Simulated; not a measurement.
Ti12AlSi3C8: single-point calculation

Ti12AlSi3C8 (Pmm2, 24 atoms in the cell), computed with DFT PBEsol, scalar-relativistic, plane waves, PAW, no spin polarisation.

The structure was built on a prototype by a generator; it need not be a known phase. Figures and captions count atoms from 1; the log counts them from 0 in places.

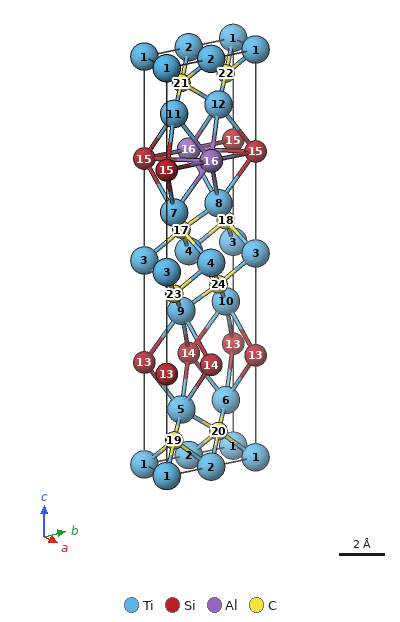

Figure 1. The structure as given in the input (ball-and-stick view of the cell of the calculation, seen slightly off an axis; atoms are numbered from 1 in the order of the input).

## Input file
```yaml
crystal:
  lattice:
    - [3.05156533, 0.0, 0.0]
    - [-3.05156533, 5.2854662, 0.0]
    - [0.0, 0.0, 18.60540974]
  atoms:
    - { symbol: Ti, position: [0.0, 0.0, 0.0] }
    - { symbol: Ti, position: [0.0, 0.5, 0.0] }
    - { symbol: Ti, position: [0.0, 0.0, 0.5] }
    - { symbol: Ti, position: [0.0, 0.5, 0.5] }
    - { symbol: Ti, position: [0.33333333, 0.33333333, 0.129] }
    - { symbol: Ti, position: [0.33333333, 0.83333333, 0.129] }
    - { symbol: Ti, position: [0.66666667, 0.16666667, 0.629] }
    - { symbol: Ti, position: [0.66666667, 0.66666667, 0.629] }
    - { symbol: Ti, position: [0.33333333, 0.33333333, 0.371] }
    - { symbol: Ti, position: [0.33333333, 0.83333333, 0.371] }
    - { symbol: Ti, position: [0.66666667, 0.16666667, 0.871] }
    - { symbol: Ti, position: [0.66666667, 0.66666667, 0.871] }
    - { symbol: Si, position: [0.0, 0.0, 0.25] }
    - { symbol: Si, position: [0.0, 0.5, 0.25] }
    - { symbol: Si, position: [0.0, 0.0, 0.75] }
    - { symbol: Al, position: [0.0, 0.5, 0.75] }
    - { symbol: C, position: [0.33333333, 0.33333333, 0.5701] }
    - { symbol: C, position: [0.33333333, 0.83333333, 0.5701] }
    - { symbol: C, position: [0.66666667, 0.16666667, 0.0701] }
    - { symbol: C, position: [0.66666667, 0.66666667, 0.0701] }
    - { symbol: C, position: [0.33333333, 0.33333333, 0.9299] }
    - { symbol: C, position: [0.33333333, 0.83333333, 0.9299] }
    - { symbol: C, position: [0.66666667, 0.16666667, 0.4299] }
    - { symbol: C, position: [0.66666667, 0.66666667, 0.4299] }
basis:
  ecutwfc: 420
kpoints:
  mp_grid: { grid: [6, 6, 1] }
hamiltonian:
  xc: pbesol
scf:
  occupations: { method: gaussian, width: 0.1 }
output:
  forces: true
  stress: true
  eigenvalues: true
```

Machine: 8 threads of AMD EPYC (Zen 4), 64 GiB of memory available, shared host.

Launch command:
```bash
dft run input.yaml --threads 8 --pin off --max-ram 22528MiB --backend cpu --events-out ev --progress --plain --runs-dir out
```

## Output
```
Engine: dft, x86_64-unknown-linux-gnu
Pseudopotentials: kind: paw
Pseudopotential: Ti, paw, valence charge 12, recommended cutoff 420 eV (normal), Ti.paw
Pseudopotential: Si, paw, valence charge 4, recommended cutoff 420 eV (normal), Si.paw
Pseudopotential: Al, paw, valence charge 3, recommended cutoff 420 eV (normal), Al.paw
Pseudopotential: C, paw, valence charge 4, recommended cutoff 420 eV (normal), C.paw
Functional definition: PBEsol
  exchange = pbesol_x
  correlation = pbesol_c
Crystal: 24 atoms, lattice volume = 300.086 Å³
Basis set: ecut = 420 eV, 5813 PW (Γ), exchange–correlation on 48×90×250 points (8 copies of the dense FFT grid, shifted against one another)
Bands: 120, of which v1, the nominal top of the filled ones, is band 96 counted from 1 (95 counted from 0)
Symmetry: 4 space group operations
Space group: Pmm2 (ITA 25), of the structure as read, at distance tolerance 6.7e-5 Å
k-points: 16 of 36 (time reversal used)
Non-local potential: Ti, projectors of the file, l = 0: 3, l = 1: 2, l = 2: 3, l = 3: 1
Non-local potential: Si, projectors of the file, l = 0: 2, l = 1: 2, l = 2: 2
Non-local potential: Al, projectors of the file, l = 0: 2, l = 1: 2, l = 2: 1
Non-local potential: C, projectors of the file, l = 0: 2, l = 1: 2, l = 2: 1
PAW form: soft (Blöchl's): semilocal exchange-correlation on the pseudo side does not see the compensation charge
PAW frozen core: Ti, regenerated for the run's functional, and the local potential with it (the file was generated under x = pbe(κ = 0.804, μ = 0.2195149727645171), c = pbe(β = 0.06672455060314922))
PAW frozen core: Si, regenerated for the run's functional, and the local potential with it (the file was generated under x = pbe(κ = 0.804, μ = 0.2195149727645171), c = pbe(β = 0.06672455060314922))
PAW frozen core: Al, regenerated for the run's functional, and the local potential with it (the file was generated under x = pbe(κ = 0.804, μ = 0.2195149727645171), c = pbe(β = 0.06672455060314922))
PAW frozen core: C, regenerated for the run's functional, and the local potential with it (the file was generated under x = pbe(κ = 0.804, μ = 0.2195149727645171), c = pbe(β = 0.06672455060314922))
PAW one-centre angular grid: Ti, 590 points (default); XC on 64 Gauss nodes
PAW one-centre angular grid: Si, 110 points (default); XC on 64 Gauss nodes
PAW one-centre angular grid: Al, 110 points (default); XC on 64 Gauss nodes
PAW one-centre angular grid: C, 110 points (default); XC on 64 Gauss nodes
Initial density: superposition of atomic densities (neutral atoms: chi_scale 0, normalization atom), corrected by the library's trained network
Initial wavefunctions: pseudopotential atomic-orbital guess
Functional: x = pbesol(κ = 0.804, μ = 0.12345679012345678), c = pbesol(β = 0.046)
SCF iter   1: F=—  HF=-34070.212855 eV  |F-HF|=—  |Δ(HF+E_count)|=         —  Δρ=6.37e-3  dr2=3.37e-1  ethr=1.77e-3  ⟨swp⟩=5.4  Hψ=7672  notcnv=0
preconditioner: auto → Kerker (q_TF=auto, 2.530 Å⁻¹)  [metal: Δε(μ)=0.008 eV  Ē_g=6.055 eV  σ=0.100 eV  W_gap=0.04  n_scr=88 (ndim 8)  ℏωp=20.9 eV  f_vac=0.000  D(μ)=10.22/eV (n_scr^D=88)]
SCF iter   2: F=—  HF=-34070.175380 eV  |F-HF|=—  |Δ(HF+E_count)|=   3.75e-2  Δρ=3.02e-3  dr2=1.30e-1  ethr=1.76e-4  ⟨swp⟩=1.8  Hψ=2250  notcnv=0
SCF iter   3: F=—  HF=-34070.160532 eV  |F-HF|=—  |Δ(HF+E_count)|=   1.48e-2  Δρ=1.13e-3  dr2=2.36e-2  ethr=6.82e-5  ⟨swp⟩=2.0  Hψ=1932  notcnv=0
SCF iter   4: F=—  HF=-34070.158469 eV  |F-HF|=—  |Δ(HF+E_count)|=   2.06e-3  Δρ=3.37e-4  dr2=2.61e-3  ethr=1.24e-5  ⟨swp⟩=2.0  Hψ=2031  notcnv=0
SCF iter   5: F=—  HF=-34070.158251 eV  |F-HF|=—  |Δ(HF+E_count)|=   2.18e-4  Δρ=9.98e-5  dr2=6.48e-5  ethr=1.37e-6  ⟨swp⟩=2.0  Hψ=2196  notcnv=0
SCF iter   6: F=—  HF=-34070.158190 eV  |F-HF|=—  |Δ(HF+E_count)|=   6.12e-5  Δρ=2.91e-5  dr2=1.00e-5  ethr=3.39e-8  ⟨swp⟩=2.0  Hψ=2572  notcnv=0  defer=165
SCF iter   7: F=—  HF=-34070.158188 eV  |F-HF|=—  |Δ(HF+E_count)|=   1.41e-6  Δρ=6.32e-6  dr2=2.15e-7  ethr=5.25e-9  ⟨swp⟩=2.0  Hψ=2283  notcnv=0  defer=165
SCF iter   8: F=-34070.158188 eV  HF=-34070.158188 eV  |F-HF|=1.13e-8  |Δ(HF+E_count)|=   4.54e-8  Δρ=1.97e-6  dr2=1.74e-8  ethr=5.24e-11  ⟨swp⟩=10.2  Hψ=8054  notcnv=0
SCF 1 converged in 8 iterations: F = -34070.158188 eV  dr2 = 1.74e-8
  greatest PAW one-centre occupation: 0.999 electrons in one spin orbital (limit 2), on the Ti atom at site 2 (counted from 0), in its partial waves of l = 0
```

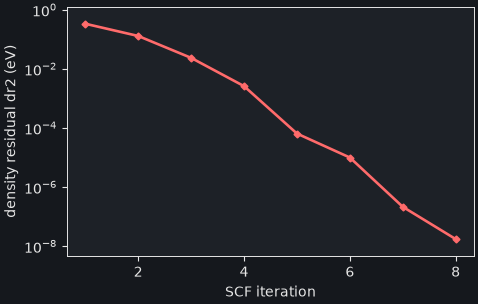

Figure 2. Convergence of the self-consistent field: density residual dr2 against the SCF iteration. The residual falls at every step.

```
SCF converged after 8 iterations
Free energy (F): -34070.158188 eV
Harris-Foulkes:  -34070.158188 eV  (|F-HF|=1.13e-8)
Internal energy: -34070.107051 eV  (E = F + TS)
E sigma→0 (E₀):  -34070.132620 eV
Entropy (-TS):   -0.051137 eV (-2.131 meV/atom)
Fermi energy:    12.833057 eV
--- Per-component energies (eV) ---
  E_band       = -1671.905881
  E_kinetic    = 4128.820316
  E_local      = -16167.999389  (includes V_loc(G=0)·N_el)
  E_nonlocal   = 389.247027
  E_hartree    = 7098.086313
  E_xc         = -1762.298939
  E_vxc        = -2124.969411  (∫ρ·V_xc dr)
  E_paw        = -14971.268141  (= ΣΔE_a)
  E_vpaw       = -2093.172819  (= ΣTr[D̂ρ^β])
  E_aug_tail   = 0.001545  (compensation charges beyond the density's cutoff)
  E_ewald      = -12786.651019
  E_core_change = 1.955237  (= ΣΔE_core)
  E_smearing   = -0.051137  (= −TS)
  E_closure    = -0.000000  (closes the sum)
  Σ components = -34070.158188   (vs F -34070.158188, Δ=0.00e0)
--- Forces (eV/Å), atoms counted from 1 ---
  atom   1  Ti    -0.00000000     0.03388794     0.01696760
  atom   2  Ti     0.00000000    -0.04356160    -0.00111491
  atom   3  Ti    -0.00000000     0.03388794    -0.01696760
  atom   4  Ti     0.00000000    -0.04356160     0.00111491
  atom   5  Ti     0.00000000     0.01900392     0.61671935
  atom   6  Ti     0.00000000     0.04006489     0.59333712
  atom   7  Ti     0.00000000    -0.17539378     0.27654231
  atom   8  Ti    -0.00000000     0.14767279    -0.17794652
  atom   9  Ti     0.00000000     0.01900392    -0.61671935
  atom  10  Ti     0.00000000     0.04006489    -0.59333712
  atom  11  Ti     0.00000000    -0.17539378    -0.27654231
  atom  12  Ti    -0.00000000     0.14767279     0.17794652
  atom  13  Si     0.00000000    -0.00677663    -0.00000000
  atom  14  Si     0.00000000    -0.01914349    -0.00000000
  atom  15  Si     0.00000000    -0.07767894    -0.00000000
  atom  16  Al     0.00000000     0.05034485     0.00000000
  atom  17  C     -0.00000000     0.00892263    -0.13408832
  atom  18  C     -0.00000000     0.03041701    -0.05354254
  atom  19  C     -0.00000000    -0.01139766    -0.13031965
  atom  20  C      0.00000000    -0.02298903    -0.11236148
  atom  21  C     -0.00000000     0.00892263     0.13408832
  atom  22  C     -0.00000000     0.03041701     0.05354254
  atom  23  C     -0.00000000    -0.01139766     0.13031965
  atom  24  C      0.00000000    -0.02298903     0.11236148
  max |Σ_I F_I| component: 3.01e-8 eV/Å
--- Stress (GPa, compression-positive) ---
       -3.702715       0.000000      -0.000000
        0.000000      -3.988468      -0.000000
       -0.000000      -0.000000     -13.250262
  P = ⅓ Tr σ = -6.9805 GPa (-69.805 kbar)
--- Band table (eV; the first three rows and the last of 16) ---
  k-point 0: bands = ["-43.6737", "-43.6736", "-43.6178", "-43.6177", "-43.5574", "-43.5574", "-43.5056", "-43.5056", "-43.4828", "-43.4828", "-43.4655", "-43.4655", "-20.2791", "-20.2787", "-20.2685", "-20.2666", "-20.1908", "-20.1900", "-20.1348", "-20.1344", "-20.0623", "-20.0594", "-20.0121", "-20.0106", "-19.9518", "-19.9517", "-19.9117", "-19.9108", "-19.8595", "-19.8594", "-19.8535", "-19.8534", "-19.8385", "-19.8385", "-19.8186", "-19.8179", "-19.7890", "-19.7875", "-19.7547", "-19.7547", "-19.7271", "-19.7270", "-19.7215", "-19.7215", "-19.6896", "-19.6896", "-19.6872", "-19.6872", "0.8686", "0.9453", "2.0233", "2.3713", "2.8000", "2.8055", "2.9825", "3.3649", "3.3755", "3.7883", "6.5511", "6.9563", "7.2504", "7.3755", "7.4761", "8.1634", "8.4327", "8.7202", "8.7683", "8.9290", "9.4346", "9.7559", "9.8152", "9.9669", "10.0072", "10.0627", "10.0731", "10.1213", "10.1218", "10.1253", "10.1254", "10.1283", "10.1936", "10.9402", "11.0673", "11.1386", "11.1664", "11.1766", "11.1925", "11.2829", "11.2842", "11.2946", "11.2946", "11.7510", "13.1613", "13.3061", "13.4642", "13.4646", "13.4781", "13.4783", "14.1255", "14.3871", "14.3997", "14.4156", "14.4208", "14.4722", "14.4735", "14.4840", "14.4873", "14.5395", "14.5403", "14.7238", "14.9632", "15.2317", "15.3899", "15.4210", "15.4384", "15.4476", "15.4781", "15.4809", "15.4810", "15.6029"]
  k-point 1: bands = ["-43.6700", "-43.6699", "-43.6215", "-43.6215", "-43.5538", "-43.5537", "-43.5045", "-43.5045", "-43.4867", "-43.4867", "-43.4665", "-43.4665", "-20.2596", "-20.2580", "-20.2561", "-20.2556", "-20.1766", "-20.1757", "-20.1167", "-20.1163", "-20.0611", "-20.0583", "-20.0165", "-20.0149", "-19.9453", "-19.9452", "-19.9069", "-19.9059", "-19.8875", "-19.8873", "-19.8601", "-19.8600", "-19.8324", "-19.8324", "-19.8138", "-19.8131", "-19.7934", "-19.7921", "-19.7524", "-19.7524", "-19.7473", "-19.7471", "-19.7275", "-19.7274", "-19.7119", "-19.7118", "-19.6899", "-19.6899", "0.9941", "1.0654", "2.1244", "2.4298", "2.7289", "2.7343", "3.0787", "3.2083", "3.2185", "3.8536", "5.7489", "7.1087", "7.1158", "7.5835", "7.6478", "7.8892", "8.6704", "8.7520", "8.8605", "9.3997", "9.6822", "9.7276", "9.7774", "9.9195", "10.0156", "10.0397", "10.1105", "10.1199", "10.1658", "10.1697", "10.1700", "10.2720", "10.4994", "10.8402", "10.9929", "11.0148", "11.1291", "11.1486", "11.1534", "11.2599", "11.2701", "11.3026", "11.3119", "11.6865", "13.1308", "13.2499", "13.2624", "13.3881", "13.5508", "13.5725", "13.9881", "14.0078", "14.1554", "14.2325", "14.3104", "14.3138", "14.3537", "14.5385", "14.6297", "14.6628", "14.6668", "14.7181", "14.9252", "15.0758", "15.1007", "15.1897", "15.3989", "15.4061", "15.4114", "15.4578", "15.4697", "15.5161"]
  k-point 2: bands = ["-43.6599", "-43.6598", "-43.6317", "-43.6317", "-43.5444", "-43.5443", "-43.5064", "-43.5064", "-43.4909", "-43.4909", "-43.4699", "-43.4698", "-20.2350", "-20.2334", "-20.2079", "-20.2075", "-20.1456", "-20.1443", "-20.0770", "-20.0762", "-20.0591", "-20.0570", "-20.0016", "-20.0003", "-19.9584", "-19.9580", "-19.9275", "-19.9274", "-19.8874", "-19.8865", "-19.8781", "-19.8780", "-19.8432", "-19.8425", "-19.8165", "-19.8164", "-19.7985", "-19.7979", "-19.7750", "-19.7744", "-19.7670", "-19.7667", "-19.7567", "-19.7567", "-19.7316", "-19.7315", "-19.6978", "-19.6978", "1.3490", "1.4051", "2.3831", "2.4102", "2.4202", "2.5811", "2.9385", "2.9623", "3.3737", "4.0276", "4.7145", "6.3076", "7.5612", "8.0309", "8.0373", "8.3035", "8.5946", "8.7501", "9.0546", "9.1874", "9.4509", "9.5049", "9.6436", "10.0234", "10.1551", "10.1978", "10.2243", "10.2311", "10.2626", "10.2663", "10.2987", "10.3735", "10.7205", "10.8080", "10.8933", "11.0517", "11.1046", "11.1211", "11.1843", "11.1929", "11.5199", "11.5922", "11.7214", "11.7710", "12.6769", "12.7272", "13.0010", "13.3660", "13.5543", "13.7757", "13.7838", "13.8345", "13.8445", "14.1528", "14.2492", "14.2650", "14.3588", "14.4062", "14.4345", "14.6689", "14.6838", "14.7414", "14.7825", "14.8030", "14.8050", "14.8094", "14.9630", "15.3030", "15.3484", "15.3781", "15.4759", "15.5483"]
  k-point 15: bands = ["-43.6199", "-43.6198", "-43.6159", "-43.6158", "-43.5035", "-43.5035", "-43.4817", "-43.4817", "-43.4680", "-43.4680", "-43.4595", "-43.4595", "-20.2040", "-20.2037", "-20.2016", "-20.2013", "-20.1398", "-20.1388", "-20.1386", "-20.1377", "-20.0995", "-20.0988", "-20.0872", "-20.0864", "-20.0502", "-20.0498", "-20.0249", "-20.0246", "-20.0029", "-20.0021", "-19.9959", "-19.9951", "-19.9373", "-19.9367", "-19.9208", "-19.9203", "-19.8662", "-19.8655", "-19.8558", "-19.8552", "-19.8415", "-19.8412", "-19.8354", "-19.8352", "-19.7914", "-19.7911", "-19.7844", "-19.7841", "3.0228", "3.0245", "3.0251", "3.0269", "3.1049", "3.1068", "3.1200", "3.1218", "6.0052", "6.0054", "6.3425", "7.7291", "8.2143", "8.2267", "8.2388", "8.2700", "8.8379", "8.8599", "8.9756", "9.0559", "9.5327", "9.5510", "9.6653", "9.6672", "9.7019", "9.7337", "9.8140", "9.8198", "9.8262", "9.8280", "9.9123", "9.9176", "10.0562", "10.0964", "10.1054", "10.1967", "10.4952", "10.4976", "10.9509", "11.0027", "11.1876", "11.3115", "11.4634", "11.5537", "11.5540", "11.7095", "11.8146", "12.4307", "12.7731", "12.7856", "13.0721", "13.0809", "13.6045", "13.6762", "13.8820", "13.9717", "14.0370", "14.1764", "14.3674", "14.4346", "14.8508", "14.9573", "14.9752", "15.1453", "15.2661", "15.2998", "15.4029", "15.4110", "15.7287", "15.7382", "15.7388", "15.7481"]
```

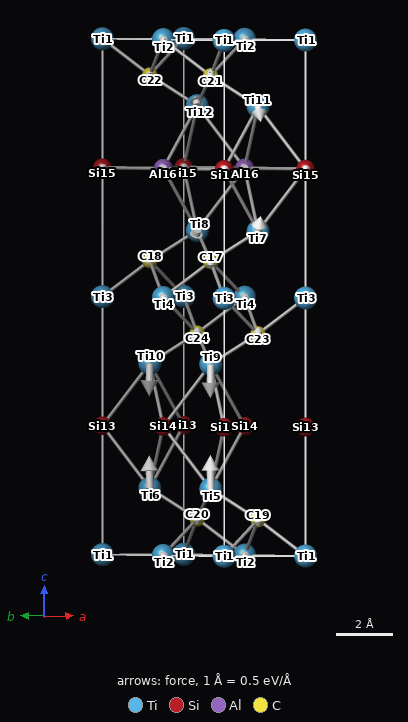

Figure 3. Forces on the atoms as white arrows (ball-and-stick view of the cell of the calculation, seen at an oblique angle; atoms are numbered from 1 in the order of the input); the smallest are left out. The largest act on Ti5, Ti9 (0.62 eV/Å); Ti6, Ti10 (0.59 eV/Å); Ti7, Ti11 (0.33 eV/Å); Ti8, Ti12 (0.23 eV/Å). The geometry is not a stationary point of this energy.

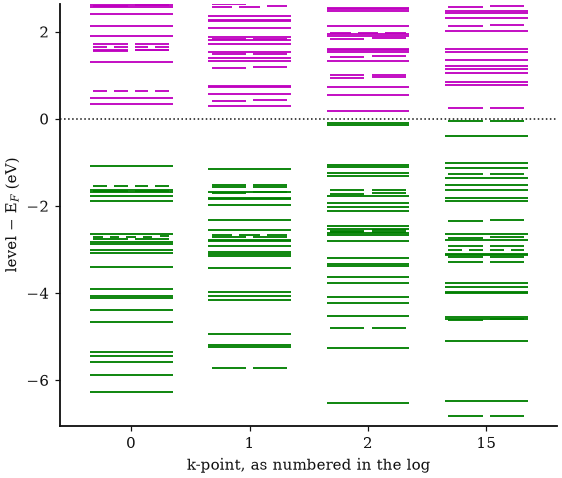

Figure 4. Kohn–Sham levels near the Fermi level (dotted) at the few k-points that the log prints; levels within 0.02 eV of each other stand side by side. The system is metallic on the full mesh.

## Results in brief

| quantity | value |
| --- | --- |
| outcome | converged |
| space group (tolerance 0.01 Å) | Pmm2 (25) |
| electrons treated | 191 |
| free energy | −34070.1582 eV |
| Fermi energy | 12.833 eV |
| gap on the k-point mesh | none (metallic) |
| pressure | −6.98 GPa |
| largest force (length of the vector) | 0.617 eV/Å |
| wall time | 4.3 s (CPU time 30 s) |
| peak memory | 1.8 GiB |
